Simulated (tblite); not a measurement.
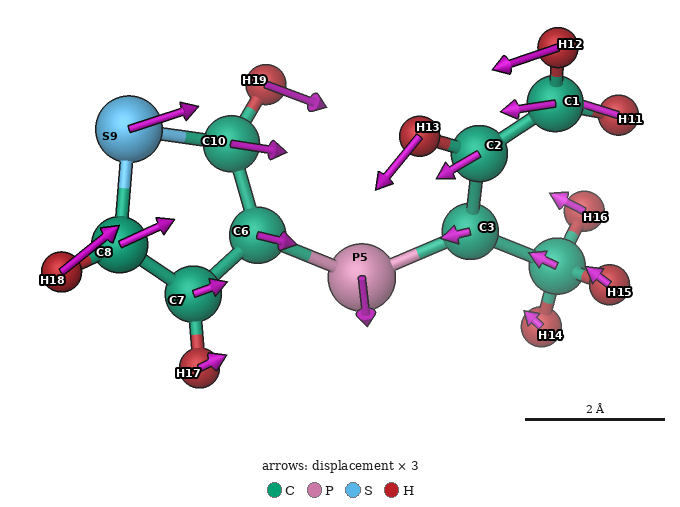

This is a relaxation of C8H9PS. The starting structure is drawn; purple arrows show the displacements, 3 times their true length. The two geometries are superimposed by the best rigid fit.

The picture is a ball-and-stick view, seen at a tilt.

The calculation used tblite 0.8.0, GFN2-xTB geometry optimisation, gas phase. 

What happened in the run?

Answer. An H atom moves most after the best rigid fit: 0.38 Å. Largest moves by element: H 0.38 Å, S 0.37 Å, P 0.31 Å, C 0.30 Å. Near-neighbour distances that change, for instance: C–C 1.499 → 1.438 Å, C–C 1.387 → 1.353 Å, C–H 1.112 → 1.090 Å, C–P 1.722 → 1.701 Å. Bond angles that change, for instance: C–P–C 124.5° → 104.3°, C–C–P 124.5° → 115.8°, C–C–P 117.3° → 125.7°. Over 76 geometry steps the energy falls by 14.2 kcal/mol. The run took 0.65 s on 1 thread of Intel(R) Xeon(R) Platinum 8488C (shared host).
